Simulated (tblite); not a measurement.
## Geometry relaxation, with input and output: C4H3F2NO2

- system: C4H3F2NO2
- method: GFN2-xTB geometry optimisation, gas phase (tblite 0.8.0)

It belongs to a series of runs on one base structure; here: H on C replaced by CN.

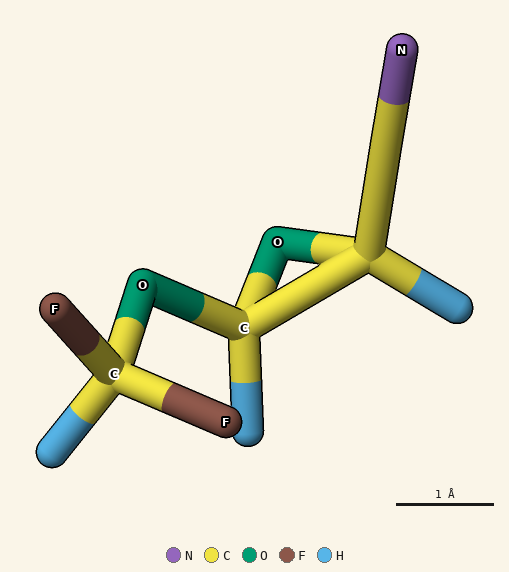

The structure as given in the input (stick view, seen at a tilt). Bond lengths as drawn: C–C 1.43 to 1.50 Å, C–F 1.35 to 1.36 Å, C–H 1.09 Å, C–N 1.16 Å and C–O 1.42 to 1.43 Å.

Results in brief

```json
{"quantity": "outcome", "value": "converged"}
{"quantity": "total energy", "value": "−830.9537 eV"}
{"quantity": "hardware", "value": "1 CPU thread, shared host"}
{"quantity": "wall time", "value": "0.55 s"}
{"quantity": "peak memory", "value": "0.18 GiB"}
```

Input file
```
{"job": {"kind": "relax", "xc": "GFN2-xTB", "basis": "xTB"}, "charge": 0, "multiplicity": 1}
N     -1.881500     1.160600     2.211900
C     -1.740500     0.547200     1.234600
C     -1.573400    -0.194700     0.029000
O     -1.271300    -1.573100     0.208000
C     -0.251300    -0.771400    -0.371400
O      0.879600    -0.502700     0.463900
C      1.860200     0.309600    -0.170800
F      2.613700     0.896300     0.798600
F      1.235800     1.291800    -0.847400
H     -2.284500     0.051200    -0.760800
H     -0.077400    -0.935800    -1.439500
H      2.491700    -0.279500    -0.838100
```

The first line tells a small driver script what to run in tblite; the rest is the geometry in Å.

Run as:
```bash
OMP_NUM_THREADS=1 python <driver script> task.json out
```

The program's output
```
step      E/eV     max force
  0    -830.69572    2.753
  1    -830.62601    9.325
  2    -830.85209    1.446
  3    -830.88843    0.693
  4    -830.90483    0.400
  5    -830.91624    0.340
  6    -830.92212    0.238
  7    -830.92674    0.179
  8    -830.92970    0.130
  9    -830.93164    0.127
 10    -830.93250    0.065
 11    -830.93307    0.061
 12    -830.93378    0.103
 13    -830.93485    0.146
 14    -830.93623    0.131
 15    -830.93755    0.090
 16    -830.93855    0.085
 17    -830.93934    0.104
 18    -830.94003    0.097
 19    -830.94057    0.061
 20    -830.94094    0.068
 21    -830.94123    0.069
 22    -830.94157    0.065
 23    -830.94195    0.054
 24    -830.94227    0.041
 25    -830.94248    0.036
 26    -830.94266    0.036
 27    -830.94289    0.050
 28    -830.94317    0.052
 29    -830.94345    0.056
 30    -830.94371    0.049
 31    -830.94397    0.045
 32    -830.94423    0.048
 33    -830.94445    0.035
 34    -830.94459    0.034
 35    -830.94472    0.040
 36    -830.94490    0.049
 37    -830.94517    0.050
 38    -830.94551    0.059
 39    -830.94591    0.059
 40    -830.94646    0.064
 41    -830.94722    0.084
 42    -830.94818    0.093
 43    -830.94908    0.085
 44    -830.94981    0.070
 45    -830.95041    0.085
 46    -830.95051    0.117
 47    -830.95146    0.082
 48    -830.95192    0.061
 49    -830.95242    0.042
 50    -830.95256    0.038
 51    -830.95273    0.032
 52    -830.95283    0.028
 53    -830.95290    0.035
 54    -830.95298    0.034
 55    -830.95309    0.032
 56    -830.95320    0.031
 57    -830.95330    0.028
 58    -830.95338    0.028
 59    -830.95345    0.020
 60    -830.95350    0.020
 61    -830.95354    0.021
 62    -830.95359    0.021
 63    -830.95362    0.017
 64    -830.95365    0.011
 65    -830.95366    0.008
```

Trajectory as extended XYZ (Å, eV, eV/Å), 18 of the 66 frames kept, from step=0 to step=65
```
12
Properties=species:S:1:pos:R:3:forces:R:3 step=0 energy=-830.69572
N    -1.8815    1.1606    2.2119    0.2800  -1.3480  -2.1200
C    -1.7405    0.5472    1.2346   -0.1580   1.6400   2.2050
C    -1.5734   -0.1947    0.0290    0.2050  -0.5680  -0.1470
O    -1.2713   -1.5731    0.2080    1.4260   1.1660  -0.9640
C    -0.2513   -0.7714   -0.3714   -0.8730  -0.3330   1.5440
O     0.8796   -0.5027    0.4639    0.1420   0.4150  -1.4580
C     1.8602    0.3096   -0.1708   -1.1360  -0.2410   1.6430
F     2.6137    0.8963    0.7986   -0.6870  -0.6290  -0.8850
F     1.2358    1.2918   -0.8474    0.3190  -0.0630  -0.0440
H    -2.2845    0.0512   -0.7608   -0.0310  -0.0960   0.0520
H    -0.0774   -0.9358   -1.4395    0.2420   0.0160   0.3890
H     2.4917   -0.2795   -0.8381    0.2710   0.0430  -0.2160
12
Properties=species:S:1:pos:R:3:forces:R:3 step=4 energy=-830.90483
N    -1.8808    1.1548    2.2023    0.0050   0.0380   0.0180
C    -1.7350    0.5596    1.2394    0.0620   0.0550  -0.0530
C    -1.5756   -0.1944    0.0318    0.1030  -0.0730   0.0030
O    -1.2312   -1.5579    0.1898    0.2380   0.0800  -0.0270
C    -0.2578   -0.7686   -0.3506   -0.0880   0.1850   0.1080
O     0.8752   -0.4982    0.4351   -0.0590  -0.0290  -0.0100
C     1.8303    0.2917   -0.1499   -0.1860  -0.0580  -0.0480
F     2.5893    0.8746    0.7808   -0.2870  -0.2780  -0.0090
F     1.2460    1.2930   -0.8505    0.0620   0.0080  -0.0760
H    -2.2855    0.0459   -0.7579   -0.0460  -0.0930   0.0350
H    -0.0668   -0.9313   -1.4143    0.2080   0.0990   0.1080
H     2.4932   -0.2698   -0.8379   -0.0110   0.0650  -0.0470
12
Properties=species:S:1:pos:R:3:forces:R:3 step=8 energy=-830.92970
N    -1.8786    1.1605    2.2010    0.0410   0.0030  -0.0920
C    -1.7272    0.5686    1.2358   -0.0260   0.0580   0.1090
C    -1.5727   -0.1952    0.0347    0.0020  -0.0100   0.0080
O    -1.2081   -1.5551    0.1924   -0.0350   0.0250  -0.0130
C    -0.2553   -0.7484   -0.3483   -0.0190  -0.1270  -0.0200
O     0.8672   -0.4983    0.4363    0.0030   0.0740  -0.0380
C     1.8115    0.2816   -0.1607    0.0720   0.0220   0.0550
F     2.5527    0.8382    0.7916    0.0420   0.0220   0.0930
F     1.2499    1.2948   -0.8639   -0.0270  -0.0320   0.0010
H    -2.2923    0.0280   -0.7504   -0.0490  -0.0710   0.0210
H    -0.0336   -0.9119   -1.4022    0.0550   0.0800  -0.0680
H     2.4874   -0.2636   -0.8482   -0.0580  -0.0440  -0.0560
12
Properties=species:S:1:pos:R:3:forces:R:3 step=11 energy=-830.93307
N    -1.8751    1.1670    2.1990    0.0220   0.0480  -0.0090
C    -1.7268    0.5705    1.2371    0.0130  -0.0130  -0.0300
C    -1.5724   -0.1959    0.0359   -0.0040  -0.0230  -0.0020
O    -1.2086   -1.5552    0.1926    0.0330  -0.0350  -0.0370
C    -0.2552   -0.7535   -0.3512   -0.0060   0.0390  -0.0130
O     0.8656   -0.4929    0.4353   -0.0240  -0.0190   0.0180
C     1.8145    0.2826   -0.1585   -0.0220  -0.0130   0.0170
F     2.5509    0.8340    0.8016    0.0310   0.0070  -0.0410
F     1.2489    1.2926   -0.8655    0.0380   0.0140   0.0400
H    -2.2984    0.0178   -0.7463   -0.0360  -0.0350   0.0230
H    -0.0233   -0.9010   -1.4073   -0.0240   0.0230   0.0010
H     2.4810   -0.2667   -0.8546   -0.0210   0.0060   0.0330
12
Properties=species:S:1:pos:R:3:forces:R:3 step=15 energy=-830.93755
N    -1.8580    1.1930    2.1822    0.0240   0.0050  -0.0490
C    -1.7218    0.5709    1.2344    0.0080  -0.0590  -0.0300
C    -1.5772   -0.2088    0.0383   -0.0660  -0.0440   0.0200
O    -1.1966   -1.5670    0.1773   -0.0180   0.0040   0.0260
C    -0.2568   -0.7477   -0.3602    0.0270   0.0500   0.0180
O     0.8549   -0.4882    0.4407    0.0300   0.0450   0.0340
C     1.8120    0.2798   -0.1475    0.0070   0.0330  -0.0470
F     2.5620    0.8288    0.8027   -0.0020  -0.0680   0.0170
F     1.2599    1.2976   -0.8517   -0.0460   0.0770   0.0000
H    -2.3234   -0.0136   -0.7297    0.0050   0.0180   0.0050
H    -0.0174   -0.8731   -1.4167   -0.0290  -0.0050  -0.0070
H     2.4635   -0.2723   -0.8517    0.0600  -0.0540   0.0130
12
Properties=species:S:1:pos:R:3:forces:R:3 step=19 energy=-830.94057
N    -1.8421    1.2102    2.1625    0.0180  -0.0040  -0.0090
C    -1.7194    0.5622    1.2305   -0.0340   0.0100   0.0330
C    -1.5874   -0.2248    0.0411    0.0150   0.0000  -0.0160
O    -1.1886   -1.5752    0.1715    0.0190  -0.0210   0.0180
C    -0.2577   -0.7392   -0.3616   -0.0330  -0.0380   0.0070
O     0.8500   -0.4753    0.4445   -0.0360   0.0330  -0.0370
C     1.8121    0.2831   -0.1475    0.0080  -0.0020   0.0110
F     2.5705    0.8146    0.8056    0.0180  -0.0100   0.0090
F     1.2624    1.3114   -0.8410    0.0540  -0.0090   0.0040
H    -2.3395   -0.0296   -0.7202    0.0000   0.0020  -0.0260
H    -0.0200   -0.8561   -1.4200   -0.0100  -0.0020   0.0270
H     2.4608   -0.2820   -0.8473   -0.0190   0.0430  -0.0200
12
Properties=species:S:1:pos:R:3:forces:R:3 step=23 energy=-830.94195
N    -1.8294    1.2208    2.1523   -0.0110  -0.0090   0.0220
C    -1.7244    0.5568    1.2297    0.0100   0.0020  -0.0360
C    -1.5943   -0.2347    0.0418   -0.0320  -0.0060   0.0210
O    -1.1833   -1.5834    0.1731   -0.0350   0.0230   0.0010
C    -0.2623   -0.7397   -0.3618    0.0200   0.0340   0.0000
O     0.8413   -0.4613    0.4435    0.0240  -0.0100   0.0410
C     1.8134    0.2850   -0.1454   -0.0030   0.0080  -0.0040
F     2.5788    0.8024    0.8102    0.0000  -0.0140   0.0030
F     1.2768    1.3212   -0.8356    0.0250   0.0470  -0.0090
H    -2.3476   -0.0406   -0.7197    0.0110  -0.0320   0.0010
H    -0.0233   -0.8481   -1.4192   -0.0050  -0.0320  -0.0230
H     2.4555   -0.2791   -0.8507   -0.0060  -0.0100  -0.0160
12
Properties=species:S:1:pos:R:3:forces:R:3 step=27 energy=-830.94289
N    -1.8250    1.2215    2.1499   -0.0170  -0.0110   0.0070
C    -1.7278    0.5567    1.2269   -0.0020   0.0160   0.0110
C    -1.6007   -0.2397    0.0430    0.0300   0.0270  -0.0300
O    -1.1844   -1.5840    0.1760    0.0320  -0.0010   0.0130
C    -0.2644   -0.7368   -0.3602   -0.0120  -0.0160  -0.0060
O     0.8388   -0.4525    0.4451   -0.0170   0.0190  -0.0390
C     1.8148    0.2881   -0.1458    0.0070   0.0020  -0.0040
F     2.5846    0.7922    0.8132    0.0190  -0.0030  -0.0080
F     1.2921    1.3349   -0.8329   -0.0040  -0.0050   0.0320
H    -2.3499   -0.0511   -0.7225   -0.0260  -0.0100  -0.0050
H    -0.0276   -0.8522   -1.4186    0.0050  -0.0050   0.0220
H     2.4507   -0.2778   -0.8562   -0.0160  -0.0140   0.0060
12
Properties=species:S:1:pos:R:3:forces:R:3 step=31 energy=-830.94397
N    -1.8236    1.2213    2.1478   -0.0190  -0.0070  -0.0070
C    -1.7308    0.5603    1.2217   -0.0060  -0.0160  -0.0280
C    -1.6048   -0.2408    0.0390   -0.0150  -0.0130   0.0100
O    -1.1785   -1.5832    0.1834   -0.0020   0.0180   0.0300
C    -0.2672   -0.7336   -0.3615    0.0170   0.0130  -0.0100
O     0.8321   -0.4351    0.4420   -0.0030   0.0080   0.0440
C     1.8178    0.2928   -0.1464   -0.0110  -0.0130   0.0090
F     2.5989    0.7750    0.8150    0.0230  -0.0210  -0.0210
F     1.3114    1.3556   -0.8194   -0.0100  -0.0030  -0.0020
H    -2.3628   -0.0733   -0.7237    0.0020   0.0220   0.0190
H    -0.0294   -0.8573   -1.4170    0.0200  -0.0040  -0.0360
H     2.4380   -0.2824   -0.8628    0.0040   0.0160  -0.0100
12
Properties=species:S:1:pos:R:3:forces:R:3 step=34 energy=-830.94459
N    -1.8266    1.2186    2.1453   -0.0230   0.0030  -0.0060
C    -1.7343    0.5613    1.2165   -0.0020   0.0030  -0.0020
C    -1.6075   -0.2424    0.0364   -0.0030  -0.0090   0.0090
O    -1.1736   -1.5803    0.1926   -0.0110  -0.0100  -0.0310
C    -0.2676   -0.7311   -0.3630    0.0040   0.0070   0.0160
O     0.8268   -0.4226    0.4442    0.0140   0.0030   0.0100
C     1.8185    0.2940   -0.1459    0.0090   0.0070  -0.0010
F     2.6114    0.7614    0.8126    0.0220  -0.0100   0.0000
F     1.3215    1.3668   -0.8108   -0.0100  -0.0020  -0.0080
H    -2.3703   -0.0822   -0.7227    0.0070   0.0080   0.0060
H    -0.0278   -0.8619   -1.4188    0.0100  -0.0010   0.0250
H     2.4307   -0.2825   -0.8682   -0.0170   0.0000  -0.0180
12
Properties=species:S:1:pos:R:3:forces:R:3 step=38 energy=-830.94551
N    -1.8430    1.2157    2.1420   -0.0130   0.0280  -0.0040
C    -1.7401    0.5633    1.2110   -0.0230  -0.0220   0.0500
C    -1.6094   -0.2447    0.0351    0.0240   0.0210  -0.0150
O    -1.1708   -1.5796    0.1943    0.0150  -0.0120   0.0130
C    -0.2654   -0.7266   -0.3589   -0.0020  -0.0290   0.0120
O     0.8256   -0.4084    0.4514   -0.0070  -0.0100  -0.0170
C     1.8214    0.2963   -0.1462   -0.0090  -0.0120  -0.0160
F     2.6343    0.7429    0.8060   -0.0170   0.0130  -0.0380
F     1.3284    1.3777   -0.8023    0.0240   0.0080   0.0370
H    -2.3754   -0.0869   -0.7205    0.0120  -0.0020  -0.0350
H    -0.0200   -0.8682   -1.4118    0.0130   0.0320   0.0190
H     2.4155   -0.2822   -0.8820   -0.0170  -0.0150  -0.0060
12
Properties=species:S:1:pos:R:3:forces:R:3 step=42 energy=-830.94818
N    -1.8906    1.2222    2.1278   -0.0090  -0.0190  -0.0210
C    -1.7675    0.5578    1.2076   -0.0140   0.0000  -0.0380
C    -1.6139   -0.2510    0.0313   -0.0330  -0.0440   0.0670
O    -1.1579   -1.5822    0.2055   -0.0230   0.0500   0.0550
C    -0.2604   -0.7203   -0.3424    0.0170   0.0430  -0.0130
O     0.8184   -0.3655    0.4683    0.0410  -0.0260   0.0230
C     1.8266    0.2997   -0.1520   -0.0070   0.0090  -0.0010
F     2.6968    0.6854    0.7749   -0.0180  -0.0190  -0.0230
F     1.3673    1.4219   -0.7624   -0.0080   0.0190   0.0060
H    -2.3841   -0.1102   -0.7264    0.0920  -0.0160   0.0020
H     0.0062   -0.8713   -1.3868   -0.0150   0.0330  -0.0750
H     2.3603   -0.2872   -0.9273   -0.0240  -0.0290   0.0180
12
Properties=species:S:1:pos:R:3:forces:R:3 step=46 energy=-830.95051
N    -1.9491    1.2248    2.1108   -0.0210   0.0100   0.0150
C    -1.8031    0.5549    1.1983   -0.0080   0.0530   0.0300
C    -1.6197   -0.2633    0.0372    0.0670   0.0310  -0.0480
O    -1.1414   -1.5781    0.2311    0.0840  -0.0440  -0.0230
C    -0.2531   -0.7063   -0.3251   -0.0140  -0.0400   0.0310
O     0.8173   -0.3251    0.4869    0.0070   0.0230  -0.0690
C     1.8307    0.3049   -0.1600    0.0550   0.0190   0.0420
F     2.7645    0.6176    0.7339   -0.0670  -0.0430  -0.0630
F     1.4090    1.4730   -0.7151    0.0210  -0.1140   0.0160
H    -2.3719   -0.1388   -0.7378   -0.0090  -0.0220  -0.0330
H     0.0266   -0.8667   -1.3693   -0.0840   0.0420   0.0610
H     2.2915   -0.2975   -0.9730   -0.0330   0.0850   0.0420
12
Properties=species:S:1:pos:R:3:forces:R:3 step=50 energy=-830.95256
N    -1.9623    1.2267    2.1117   -0.0160   0.0010  -0.0150
C    -1.8079    0.5588    1.1989    0.0090  -0.0150   0.0020
C    -1.6141   -0.2622    0.0393   -0.0080   0.0040   0.0040
O    -1.1343   -1.5805    0.2326   -0.0240   0.0250   0.0070
C    -0.2498   -0.7068   -0.3203    0.0120   0.0090   0.0090
O     0.8209   -0.3277    0.4879    0.0160   0.0000   0.0230
C     1.8318    0.3029   -0.1597    0.0040  -0.0090  -0.0080
F     2.7687    0.6119    0.7283   -0.0100  -0.0080  -0.0090
F     1.4056    1.4674   -0.7138    0.0080  -0.0050   0.0080
H    -2.3602   -0.1402   -0.7433   -0.0070  -0.0210   0.0070
H     0.0197   -0.8560   -1.3662   -0.0170   0.0080  -0.0160
H     2.2830   -0.2951   -0.9772    0.0340   0.0130  -0.0120
12
Properties=species:S:1:pos:R:3:forces:R:3 step=54 energy=-830.95298
N    -1.9730    1.2283    2.1072   -0.0120   0.0090   0.0060
C    -1.8124    0.5581    1.1973   -0.0190   0.0120   0.0020
C    -1.6152   -0.2631    0.0398   -0.0030  -0.0020   0.0050
O    -1.1321   -1.5782    0.2379    0.0140  -0.0150   0.0030
C    -0.2487   -0.7035   -0.3165   -0.0130  -0.0040  -0.0080
O     0.8221   -0.3216    0.4904    0.0010  -0.0180  -0.0290
C     1.8344    0.3023   -0.1613    0.0090   0.0010  -0.0040
F     2.7781    0.5988    0.7230    0.0130   0.0020   0.0080
F     1.4144    1.4735   -0.7058    0.0050   0.0040  -0.0020
H    -2.3612   -0.1509   -0.7443   -0.0110   0.0070   0.0080
H     0.0158   -0.8520   -1.3643    0.0080   0.0020   0.0070
H     2.2790   -0.2923   -0.9854    0.0060   0.0030   0.0040
12
Properties=species:S:1:pos:R:3:forces:R:3 step=57 energy=-830.95330
N    -1.9891    1.2315    2.1032   -0.0110   0.0160   0.0140
C    -1.8211    0.5594    1.1961   -0.0140   0.0040   0.0020
C    -1.6174   -0.2647    0.0420    0.0030  -0.0070   0.0070
O    -1.1287   -1.5775    0.2437    0.0180  -0.0090  -0.0070
C    -0.2494   -0.7005   -0.3141    0.0190  -0.0110  -0.0040
O     0.8246   -0.3186    0.4882    0.0070   0.0030   0.0100
C     1.8391    0.3021   -0.1635   -0.0050   0.0020  -0.0060
F     2.7910    0.5847    0.7173   -0.0110  -0.0040   0.0050
F     1.4253    1.4803   -0.6969    0.0050   0.0120  -0.0020
H    -2.3645   -0.1604   -0.7421   -0.0070   0.0140   0.0040
H     0.0164   -0.8484   -1.3610   -0.0090  -0.0120  -0.0240
H     2.2750   -0.2887   -0.9946    0.0060  -0.0090  -0.0010
12
Properties=species:S:1:pos:R:3:forces:R:3 step=61 energy=-830.95354
N    -1.9998    1.2345    2.1022   -0.0090  -0.0060  -0.0180
C    -1.8273    0.5604    1.1971    0.0150  -0.0050   0.0130
C    -1.6172   -0.2659    0.0448    0.0090   0.0040   0.0020
O    -1.1255   -1.5780    0.2457   -0.0030   0.0010  -0.0010
C    -0.2482   -0.7006   -0.3141   -0.0100   0.0050  -0.0070
O     0.8275   -0.3187    0.4862   -0.0110   0.0040  -0.0110
C     1.8418    0.3023   -0.1657    0.0020  -0.0020   0.0030
F     2.7944    0.5791    0.7162    0.0020   0.0030   0.0080
F     1.4307    1.4838   -0.6940    0.0040  -0.0020  -0.0030
H    -2.3657   -0.1613   -0.7391    0.0110  -0.0020   0.0120
H     0.0134   -0.8491   -1.3629   -0.0030  -0.0020   0.0040
H     2.2771   -0.2872   -0.9983   -0.0060   0.0000  -0.0010
12
Properties=species:S:1:pos:R:3:forces:R:3 step=65 energy=-830.95366
N    -2.0069    1.2377    2.0993   -0.0040   0.0000   0.0050
C    -1.8273    0.5595    1.1988    0.0060   0.0010   0.0000
C    -1.6160   -0.2668    0.0472   -0.0040  -0.0060   0.0010
O    -1.1235   -1.5787    0.2457    0.0010  -0.0010   0.0010
C    -0.2484   -0.6998   -0.3157    0.0010  -0.0030   0.0020
O     0.8274   -0.3178    0.4838    0.0030   0.0030   0.0010
C     1.8433    0.3020   -0.1662    0.0000   0.0040   0.0000
F     2.7953    0.5760    0.7175   -0.0040  -0.0030  -0.0060
F     1.4348    1.4853   -0.6929    0.0060  -0.0030  -0.0020
H    -2.3660   -0.1632   -0.7346   -0.0050   0.0030  -0.0040
H     0.0111   -0.8482   -1.3647    0.0010   0.0010  -0.0030
H     2.2775   -0.2868   -1.0001   -0.0020   0.0020   0.0070
```

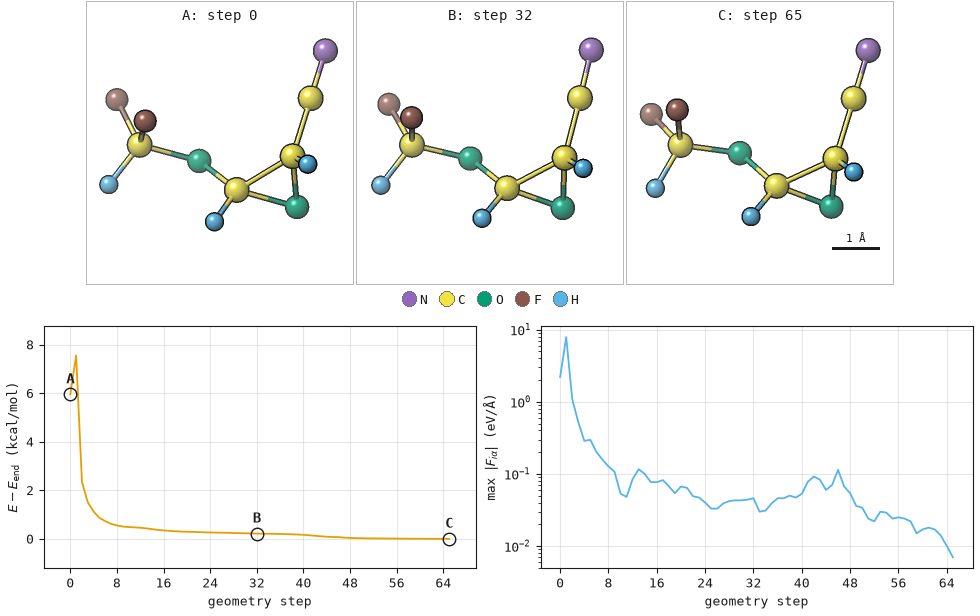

Frames of the relaxation (ball-and-stick view, seen at a tilt) above the curves, on which the letters mark them (steps are counted from 0).

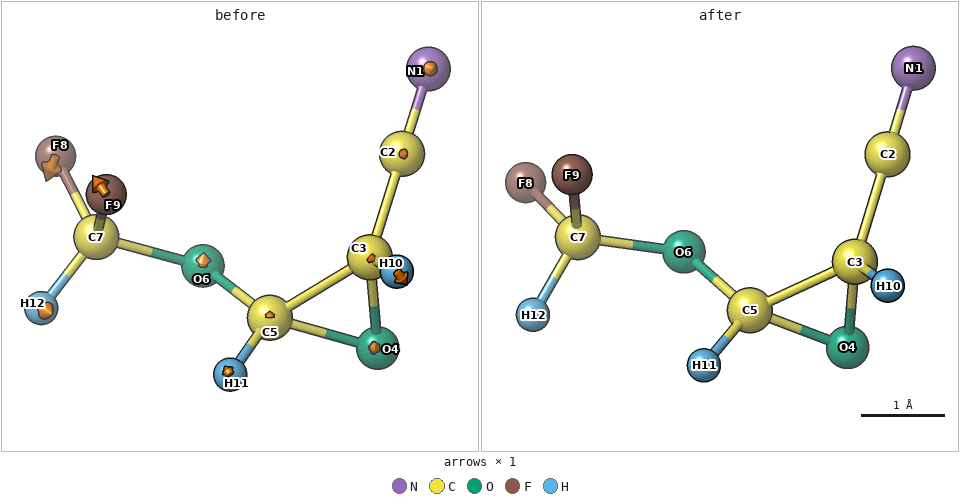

Before (left) and after (right) the relaxation, at one scale (ball-and-stick view, seen at a tilt). The orange arrows give the displacements, at true length. The energy falls by 5.95 kcal/mol in 65 geometry steps. The largest force component goes from 2.2 to 0.007 eV/Å. The largest move after the best rigid fit is that of F8, 0.38 Å. Largest moves by element: F 0.38 Å, H 0.27 Å, O 0.19 Å, N 0.18 Å, C 0.09 Å. Among the contacts that change: O4–C5 1.421 → 1.361 Å, C5–O6 1.431 → 1.394 Å, C7–F8 1.361 → 1.328 Å, N1–C2 1.162 → 1.142 Å. Among the angles that change: O6–C5–H11 118.2° → 113.9°, F9–C7–H12 110.8° → 106.8°, C2–C3–O4 115.0° → 118.2°. (Atoms are counted from 1 in the order of the input.)

Hardware: one thread of Arm Neoverse N1. The machine was shared with other jobs.
